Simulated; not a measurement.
# AlBrClF2H: a reaction over two bond lengths

A grid of calculations on AlBrClF2H, to see where the energy is lowest and how it rises around there.

Program: an electronic-structure code. Level of theory: RKS PBE0-D4/def2-SVP. These are calculated values, not measurements.

### 1 Reference run: AlBrClF2H, relaxed

input.yaml reads:

```yaml
crystal:
  periodic: [false, false, false]
  atoms:
    - { symbol: Al, position_ang: [-0.654413, -0.245659, -0.500229] }
    - { symbol: Br, position_ang: [1.876948, -1.176413, 0.297949] }
    - { symbol: F, position_ang: [-0.633871, 0.242995, -2.087014] }
    - { symbol: F, position_ang: [-1.862177, -1.141318, 0.204761] }
    - { symbol: H, position_ang: [1.287233, 0.574878, 1.03685] }
    - { symbol: Cl, position_ang: [-0.01372, 1.745516, 1.047584] }
basis:
  gaussian: { orbitals: def2-SVP }
hamiltonian:
  xc: pbe0
  dispersion: d4
output:
  forces: true
relax:
  f_tol: 0.02
  max_steps: 120
  constraints:
    - { distance: [0, 5] }
    - { distance: [1, 4] }
    - { distance: [0, 1] }
    - { distance: [4, 5] }
  escape_saddle: false
```

The run is started by

```sh
dft run input.yaml --threads 1 --pin off --max-ram 2560MiB --backend cpu --events-out ev --progress --plain --runs-dir out
```

The program printed, shortened:

```text
Warning: RAYON_NUM_THREADS=1 ignored (pool sized by the plan → 1); use --threads N
[...]
Functional definition: PBE0
[...]
992 factors; integrals over basis functions are off by at most 2.9e-4 eV
[...]
mean field -94581.54015221 eV, -3475.8074909230 hartree, gradient 3.2e-5 eV, S^2 0.000000; 0 other end points of the search recorded, 0 dependent functions left out
[...]
reference -94581.54018148 eV, -3475.8074919989 hartree; 42, 42 occupied and 59, 59 virtual orbitals, 992 factors
relax step   1: F+E_penalty+E_count = -94581.67346564 eV  Δ(F+E_penalty+E_count) = +0.000e0 eV  max|allowed force component| = 5.174e-1 eV/Å  Δτ_max = 0.0000 Å  (27 SCF iters, accepted)
[...]
relax step   4: F+E_penalty+E_count = -94581.68355735 eV  Δ(F+E_penalty+E_count) = -3.614e-4 eV  max|allowed force component| = 2.245e-2 eV/Å  Δτ_max = 0.0242 Å  (29 SCF iters, accepted)
[...]
relax step   5: F+E_penalty+E_count = -94581.68384357 eV  Δ(F+E_penalty+E_count) = -2.862e-4 eV  max|allowed force component| = 1.446e-3 eV/Å  Δτ_max = 0.0086 Å  (24 SCF iters, accepted)
  distance Al 0 - Cl 5 held at 2.602113 Å   reaction = +1.5839e0 eV/Å
  distance Br 1 - H 4 held at 1.990165 Å   reaction = +1.5000e0 eV/Å
  distance Al 0 - Br 1 held at 2.812682 Å   reaction = +1.6423e0 eV/Å
  distance H 4 - Cl 5 held at 1.750139 Å   reaction = +1.8704e0 eV/Å
992 factors; integrals over basis functions are off by at most 2.9e-4 eV
mean field -94581.54992631 eV, -3475.8078501149 hartree, gradient 1.1e-5 eV, S^2 0.000000; 1 other end points of the search recorded, 0 dependent functions left out
[...]
reference -94581.54995568 eV, -3475.8078511941 hartree; 42, 42 occupied and 59, 59 virtual orbitals, 992 factors
Total energy: -94581.68387294 eV, -3475.8127725625 hartree
Atom 0 at    -0.664830    -0.250401    -0.508105 Å, force     1.874181     0.670871     1.412180 eV/Å
Atom 1 at     1.868301    -1.172743     0.294212 Å, force    -1.909908     1.858970     0.097946 eV/Å
Atom 2 at    -0.630044     0.241768    -2.075882 Å, force    -0.001121    -0.000308    -0.000139 eV/Å
Atom 3 at    -1.852902    -1.135243     0.203936 Å, force    -0.000228     0.000821    -0.001446 eV/Å
Atom 4 at     1.295647     0.579064     1.045210 Å, force    -0.970139    -0.082219    -0.571097 eV/Å
Atom 5 at    -0.016172     1.737554     1.040530 Å, force     1.007214    -2.448136    -0.937444 eV/Å
Dipole moment:     0.080463     0.077201     0.089730 e Å
```

Run time: 31 s. Hardware: 1 thread of Arm Neoverse V2, shared host; peak memory 0.23 GiB.

Step by step:

```
step  energy from step 1 (eV)  largest force component (eV/Å)
   1                   0.0000                          0.5174
   2                  -0.0063                          0.2854
   3                  -0.0097                          0.0368
   4                  -0.0101                          0.0225
   5                  -0.0104                          0.0014
```

Distances of close pairs at the start and the end, largest changes first:

```
   bond  before (Å)  after (Å)  change (Å)
 Al1–F4       1.661      1.644      -0.017
 Al1–F3       1.660      1.644      -0.017
Al1–Cl6       2.602      2.602      +0.000
Al1–Br2       2.813      2.813      +0.000
```

### 2 Plan of the scan

The axes are (1) distance Br2–H5 (bond that forms): 7 values from 1.359 to 3.159 Å; (2) distance H5–Cl6 (bond that breaks): 7 values from 1.197 to 2.997 Å.

Relaxed at each point: all other coordinates. Energies count from a guessed transition structure relaxed with its forming and breaking bonds held. Points are written as (first, second).

Of the runs on the grid, 3 are shown in the steps below; the others differ only in the two coordinates.

### 3 Grid point (1.359 Å, 1.954 Å)

input.yaml reads:

```yaml
crystal:
  periodic: [false, false, false]
  atoms:
    - { symbol: Al, position_ang: [-0.625868, -0.059192, -0.371542] }
    - { symbol: Br, position_ang: [1.663234, -0.925806, 0.333245] }
    - { symbol: F, position_ang: [-0.520846, 0.231078, -1.995905] }
    - { symbol: F, position_ang: [-1.725988, -1.125395, 0.250384] }
    - { symbol: H, position_ang: [1.318819, 0.273146, 0.87248] }
    - { symbol: Cl, position_ang: [-0.10935, 1.606167, 0.911237] }
basis:
  gaussian: { orbitals: def2-SVP }
hamiltonian:
  xc: pbe0
  dispersion: d4
output:
  forces: true
relax:
  f_tol: 0.02
  max_steps: 50
  escape_saddle: false
  constraints: [{ distance: [1, 4] }, { distance: [4, 5] }]
scf:
  lower_state_search: "off"
```

The run is started by

```sh
dft run input.yaml --threads 1 --pin off --max-ram 2560MiB --backend cpu --events-out ev --progress --plain --runs-dir out
```

The program printed, shortened:

```text
Warning: RAYON_NUM_THREADS=1 ignored (pool sized by the plan → 1); use --threads N
[...]
[... 1 set-up line as earlier in the session ...]
[...]
996 factors; integrals over basis functions are off by at most 3.2e-4 eV
[...]
mean field -94582.56716654 eV, -3475.8452330035 hartree, gradient 6.1e-6 eV, S^2 0.000000; 0 other end points of the search recorded, 0 dependent functions left out
[...]
reference -94582.56719494 eV, -3475.8452340473 hartree; 42, 42 occupied and 59, 59 virtual orbitals, 996 factors
relax step   1: F+E_penalty+E_count = -94582.71311337 eV  Δ(F+E_penalty+E_count) = +0.000e0 eV  max|allowed force component| = 2.987e-1 eV/Å  Δτ_max = 0.0000 Å  (14 SCF iters, accepted)
[...]
relax step   6: F+E_penalty+E_count = -94582.72076204 eV  Δ(F+E_penalty+E_count) = -1.573e-4 eV  max|allowed force component| = 2.861e-2 eV/Å  Δτ_max = 0.0037 Å  (14 SCF iters, accepted)
[...]
relax step   7: F+E_penalty+E_count = -94582.72080777 eV  Δ(F+E_penalty+E_count) = -4.574e-5 eV  max|allowed force component| = 1.050e-2 eV/Å  Δτ_max = 0.0026 Å  (13 SCF iters, accepted)
  distance Br 1 - H 4 held at 1.359000 Å   reaction = -3.6015e0 eV/Å
  distance H 4 - Cl 5 held at 1.953999 Å   reaction = -8.9200e-1 eV/Å
Total energy: -94582.72083623 eV, -3475.8508802606 hartree
Atom 0 at    -0.643468    -0.035985    -0.366971 Å, force    -0.010499    -0.007995    -0.010460 eV/Å
Atom 1 at     1.685607    -0.927812     0.344037 Å, force     0.950535    -3.174503    -1.407031 eV/Å
Atom 2 at    -0.533301     0.220374    -1.995633 Å, force     0.000682    -0.000303     0.006192 eV/Å
Atom 3 at    -1.729731    -1.126292     0.234416 Å, force     0.004584     0.004089    -0.001081 eV/Å
Atom 4 at     1.326617     0.270521     0.875078 Å, force    -0.294579     2.570564     1.394251 eV/Å
Atom 5 at    -0.105723     1.599193     0.908972 Å, force    -0.650723     0.608149     0.018129 eV/Å
Dipole moment:     0.511881    -0.070452     0.232082 e Å
Checks for a lower state left out: stability, starts, cluster_reference, orbital_swaps, neighbouring_geometries, increment
```

Wall time 27 s (1 thread of Arm Neoverse V2, shared host); peak memory 0.21 GiB.

Step by step:

```
step  energy from step 1 (eV)  largest force component (eV/Å)
   1                   0.0000                          0.2987
   2                  -0.0033                          0.0920
   3                  -0.0066                          0.0770
   4                  -0.0071                          0.0530
   5                  -0.0075                          0.0559
   6                  -0.0076                          0.0286
   7                  -0.0077                          0.0105
```

Close pairs (by a distance rule), those that changed most:

```
   bond  before (Å)  after (Å)  change (Å)
Al1–Br2       2.547      2.593      +0.046
Al1–Cl6       2.165      2.143      -0.022
 Al1–F4       1.653      1.652      -0.001
 Al1–F3       1.653      1.652      -0.001
 Br2–H5       1.359      1.359      +0.000
```

Energy on the map's scale: −1.04 eV.

### 4 The run at (2.443 Å, 1.954 Å)

input.yaml reads:

```yaml
crystal:
  periodic: [false, false, false]
  atoms:
    - { symbol: Al, position_ang: [-0.426341, -0.327767, -0.426855] }
    - { symbol: Br, position_ang: [1.593362, -1.354565, 0.036531] }
    - { symbol: F, position_ang: [-0.548554, 0.283132, -1.960688] }
    - { symbol: F, position_ang: [-1.741393, -1.059865, 0.262684] }
    - { symbol: H, position_ang: [1.406749, 0.773179, 1.222333] }
    - { symbol: Cl, position_ang: [-0.283824, 1.685883, 0.865895] }
basis:
  gaussian: { orbitals: def2-SVP }
hamiltonian:
  xc: pbe0
  dispersion: d4
output:
  forces: true
relax:
  f_tol: 0.02
  max_steps: 50
  escape_saddle: false
  constraints: [{ distance: [1, 4] }, { distance: [4, 5] }]
scf:
  lower_state_search: "off"
```

The run is started by

```sh
dft run input.yaml --threads 1 --pin off --max-ram 2560MiB --backend cpu --events-out ev --progress --plain --runs-dir out
```

The program printed, shortened:

```text
Warning: RAYON_NUM_THREADS=1 ignored (pool sized by the plan → 1); use --threads N
[...]
[... 1 set-up line as earlier in the session ...]
[...]
995 factors; integrals over basis functions are off by at most 4.7e-4 eV
[...]
mean field -94581.07594578 eV, -3475.7904316515 hartree, gradient 2.9e-6 eV, S^2 0.000000; 0 other end points of the search recorded, 0 dependent functions left out
[...]
reference -94581.07597407 eV, -3475.7904326913 hartree; 42, 42 occupied and 59, 59 virtual orbitals, 995 factors
relax step   1: F+E_penalty+E_count = -94581.22607208 eV  Δ(F+E_penalty+E_count) = +0.000e0 eV  max|allowed force component| = 6.321e-1 eV/Å  Δτ_max = 0.0000 Å  (15 SCF iters, accepted)
[...]
relax step   6: F+E_penalty+E_count = -94581.26416267 eV  Δ(F+E_penalty+E_count) = -3.082e-4 eV  max|allowed force component| = 2.703e-2 eV/Å  Δτ_max = 0.0127 Å  (21 SCF iters, accepted)
[...]
relax step   7: F+E_penalty+E_count = -94581.26421571 eV  Δ(F+E_penalty+E_count) = -5.304e-5 eV  max|allowed force component| = 5.969e-4 eV/Å  Δτ_max = 0.0028 Å  (13 SCF iters, accepted)
  distance Br 1 - H 4 held at 2.442999 Å   reaction = +1.3968e0 eV/Å
  distance H 4 - Cl 5 held at 1.953999 Å   reaction = +2.8665e0 eV/Å
Total energy: -94581.26424417 eV, -3475.7973514897 hartree
Atom 0 at    -0.465401    -0.263687    -0.409074 Å, force     0.000516    -0.000031     0.000221 eV/Å
Atom 1 at     1.585700    -1.349221     0.035750 Å, force    -0.092433     1.214307     0.684111 eV/Å
Atom 2 at    -0.533785     0.262876    -1.978074 Å, force    -0.000283     0.000058    -0.000581 eV/Å
Atom 3 at    -1.735201    -1.089695     0.261018 Å, force    -0.000597    -0.000290    -0.000010 eV/Å
Atom 4 at     1.423678     0.774647     1.232068 Å, force    -2.399233     0.091923    -1.232425 eV/Å
Atom 5 at    -0.274992     1.665077     0.858212 Å, force     2.492029    -1.305968     0.548685 eV/Å
Dipole moment:     0.533376     0.294202     0.463966 e Å
Checks for a lower state left out: stability, starts, cluster_reference, orbital_swaps, neighbouring_geometries, increment
```

Wall time 28 s (1 thread of Arm Neoverse V2, shared host); peak memory 0.21 GiB.

Relaxation path: (the energy doesn't fall at every step)

```
step  energy from step 1 (eV)  largest force component (eV/Å)
   1                   0.0000                          0.6321
   2                   0.0333                          0.5198
   3                  -0.0332                          0.2499
   4                  -0.0317                          0.3906
   5                  -0.0378                          0.0314
   6                  -0.0381                          0.0270
   7                  -0.0381                          0.0006
```

Distances of close pairs at the start and the end, largest changes first:

```
   bond  before (Å)  after (Å)  change (Å)
Al1–Cl6       2.397      2.316      -0.081
Al1–Br2       2.313      2.363      +0.050
 Al1–F3       1.656      1.656      +0.001
 Al1–F4       1.656      1.656      +0.001
```

That is 0.42 eV from the zero.

### 5 Grid point (2.443 Å, 1.389 Å)

input.yaml reads:

```yaml
crystal:
  periodic: [false, false, false]
  atoms:
    - { symbol: Al, position_ang: [-0.406799, -0.343486, -0.425749] }
    - { symbol: Br, position_ang: [1.626238, -1.320978, 0.074554] }
    - { symbol: F, position_ang: [-0.554909, 0.279558, -1.950196] }
    - { symbol: F, position_ang: [-1.737346, -1.051747, 0.254025] }
    - { symbol: H, position_ang: [1.110682, 0.835395, 1.100471] }
    - { symbol: Cl, position_ang: [-0.037866, 1.601255, 0.946797] }
basis:
  gaussian: { orbitals: def2-SVP }
hamiltonian:
  xc: pbe0
  dispersion: d4
output:
  forces: true
relax:
  f_tol: 0.02
  max_steps: 50
  escape_saddle: false
  constraints: [{ distance: [1, 4] }, { distance: [4, 5] }]
scf:
  lower_state_search: "off"
```

The run is started by

```sh
dft run input.yaml --threads 1 --pin off --max-ram 2560MiB --backend cpu --events-out ev --progress --plain --runs-dir out
```

The program printed, shortened:

```text
Warning: RAYON_NUM_THREADS=1 ignored (pool sized by the plan → 1); use --threads N
[...]
[... 1 set-up line as earlier in the session ...]
[...]
992 factors; integrals over basis functions are off by at most 3.7e-4 eV
[...]
mean field -94582.83299754 eV, -3475.8550021127 hartree, gradient 2.3e-6 eV, S^2 0.000000; 0 other end points of the search recorded, 0 dependent functions left out
[...]
reference -94582.83302603 eV, -3475.8550031598 hartree; 42, 42 occupied and 59, 59 virtual orbitals, 992 factors
relax step   1: F+E_penalty+E_count = -94582.97530028 eV  Δ(F+E_penalty+E_count) = +0.000e0 eV  max|allowed force component| = 4.550e-1 eV/Å  Δτ_max = 0.0000 Å  (14 SCF iters, accepted)
[...]
relax step   6: F+E_penalty+E_count = -94583.00259931 eV  Δ(F+E_penalty+E_count) = -4.755e-4 eV  max|allowed force component| = 3.387e-2 eV/Å  Δτ_max = 0.0058 Å  (13 SCF iters, accepted)
[...]
relax step   7: F+E_penalty+E_count = -94583.00281560 eV  Δ(F+E_penalty+E_count) = -2.163e-4 eV  max|allowed force component| = 1.048e-2 eV/Å  Δτ_max = 0.0052 Å  (13 SCF iters, accepted)
  distance Br 1 - H 4 held at 2.443000 Å   reaction = +4.9064e-2 eV/Å
  distance H 4 - Cl 5 held at 1.389000 Å   reaction = +1.6129e0 eV/Å
Total energy: -94583.00284425 eV, -3475.8612438643 hartree
Atom 0 at    -0.419957    -0.394866    -0.463811 Å, force     0.007718    -0.000979     0.003463 eV/Å
Atom 1 at     1.607870    -1.289824     0.083517 Å, force    -0.010458     0.043075     0.020402 eV/Å
Atom 2 at    -0.561993     0.289859    -1.963053 Å, force     0.001713     0.004853    -0.010478 eV/Å
Atom 3 at    -1.754397    -1.052628     0.259625 Å, force    -0.007663    -0.005654     0.006896 eV/Å
Atom 4 at     1.150813     0.865053     1.139858 Å, force    -1.353917     0.789502    -0.249492 eV/Å
Atom 5 at    -0.022335     1.582403     0.943766 Å, force     1.362607    -0.830798     0.229209 eV/Å
Dipole moment:     0.348671     0.393886     0.424960 e Å
Checks for a lower state left out: stability, starts, cluster_reference, orbital_swaps, neighbouring_geometries, increment
```

It took 27 s on 1 thread of Arm Neoverse V2, shared host; peak memory 0.21 GiB.

Energy on the map's scale: −1.32 eV.

### 6 All points together

49 points were computed. Energies in eV, from a guessed transition structure relaxed with its forming and breaking bonds held:

```
distance H5–Cl6 (bond that breaks) (Å) ↓, distance Br2–H5 (bond that forms) (Å) →  1.359  1.551  1.815  2.116  2.443  2.792  3.159
                                                                            2.997  −1.29  −1.21  −0.32   0.86   1.93   2.74   3.29
                                                                            2.630  −1.28  −1.23  −0.39   0.71   1.67   2.38   2.84
                                                                            2.281  −1.22  −1.24  −0.53   0.39   1.19   1.75   2.10
                                                                            1.954  −1.04  −1.25  −0.80  −0.14   0.42   0.79   1.00
                                                                            1.653  −0.58  −1.14  −1.12  −0.83  −0.55  −0.38  −0.29
                                                                            1.389   0.50  −0.64  −1.19  −1.32  −1.32  −1.30  −1.27
                                                                            1.197   2.35   0.59  −0.50  −0.97  −1.15  −1.21  −1.21
```

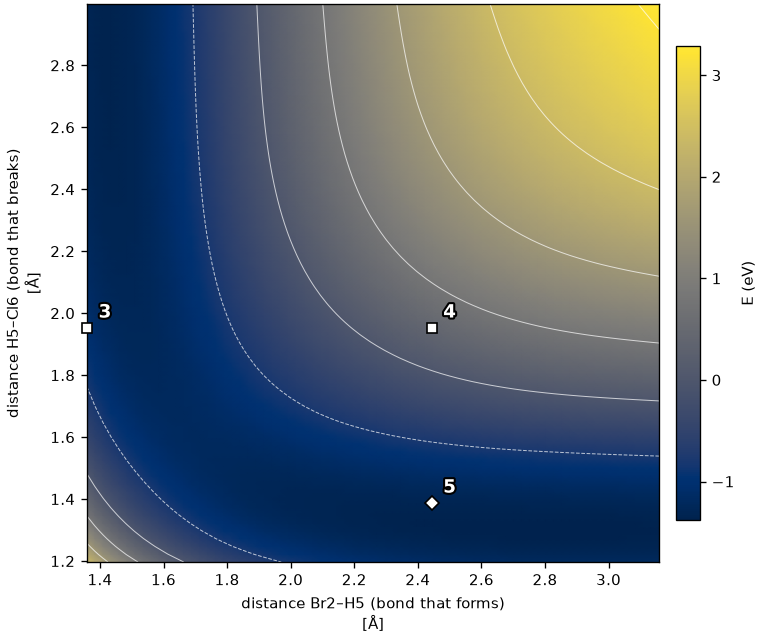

The map; numbers mark the steps of this session that print a point's run. The picture shows a smooth colour map. Between grid points the surface is interpolated.

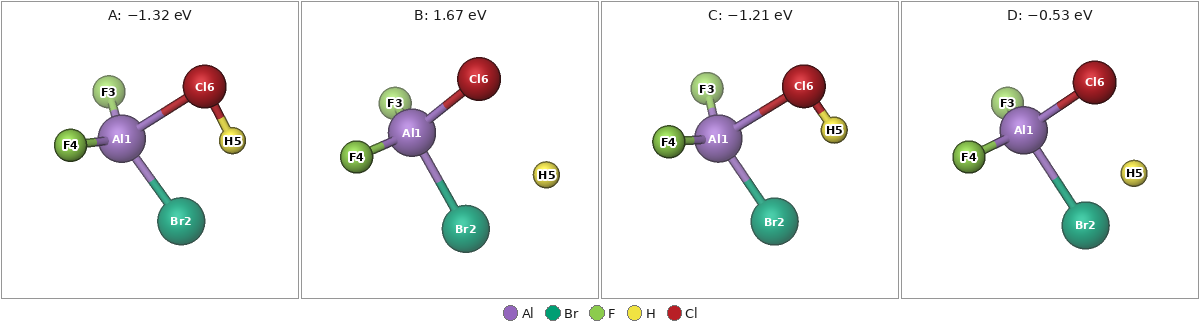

Structures on the grid, at one scale: A at (2.443 Å, 1.389 Å); B at (2.443 Å, 2.630 Å); C at (2.792 Å, 1.197 Å); D at (1.815 Å, 2.281 Å).

The dipole moment (D) at each point:

```tsv
distance H5–Cl6 (bond that breaks) (Å) ↓, distance Br2–H5 (bond that forms) (Å) →	1.359	1.551	1.815	2.116	2.443	2.792	3.159
2.997	3.90	4.10	4.38	4.70	5.00	5.30	5.63
2.630	3.61	3.79	4.01	4.26	4.51	4.84	5.28
2.281	3.18	3.36	3.51	3.70	4.01	4.50	5.11
1.954	2.72	2.85	3.03	3.23	3.68	4.29	4.90
1.653	2.32	2.43	2.61	2.97	3.47	4.06	4.51
1.389	1.99	2.13	2.35	2.76	3.25	3.73	4.10
1.197	1.79	1.96	2.21	2.57	3.04	3.47	3.79
```

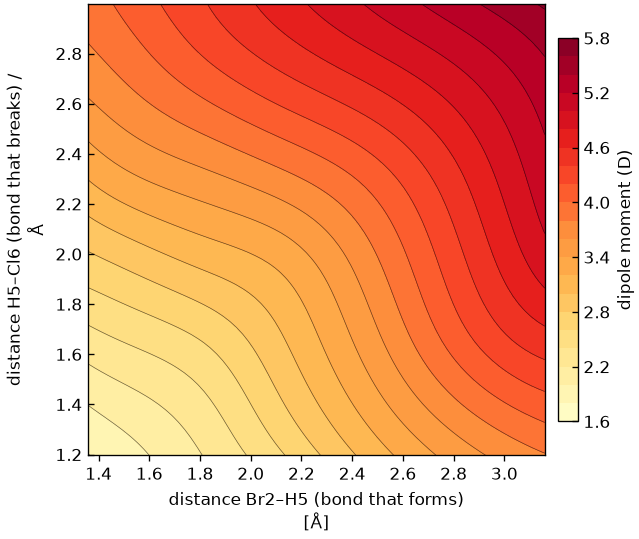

The dipole moment over the grid. In the figure: filled contours. Between grid points the surface is interpolated.

### 7 Results

| quantity | value |
| --- | --- |
| lowest point | (2.443 Å, 1.389 Å), −1.32 eV |
| highest computed point | (3.159 Å, 2.997 Å), 4.61 eV above the lowest |
| dipole moment (D) | 1.79 at (1.359 Å, 1.197 Å) to 5.63 at (3.159 Å, 2.997 Å); 3.25 at the lowest point |
| time for the whole task | 20 min on 1 thread, shared host |

What this shows: The lowest computed point is at (2.443 Å, 1.389 Å), −1.32 eV from a guessed transition structure relaxed with its forming and breaking bonds held. The highest computed point, (3.159 Å, 2.997 Å), lies 4.61 eV above the lowest. The reference is spin-restricted, so regions with a bond pulled apart lie too high.
